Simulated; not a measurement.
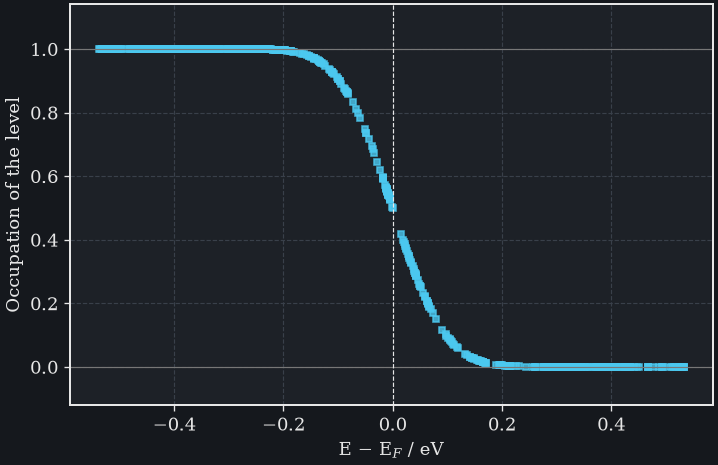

Occupations of the one-electron levels of the k mesh against their energy, from a run on SmCuB, space group P1, 6 atoms in the cell, with the program.

Q: Name the smearing function and its width.

A: Gaussian smearing with a width of 0.11 eV. The occupations stay between 0 and 1 and die off fast, as an error function; the slope at the Fermi level is 1/(√π × width).

The run behind this (6 atoms in its input) needed 2.6 min of wall time on one thread (processor not recorded). The program was a development build.
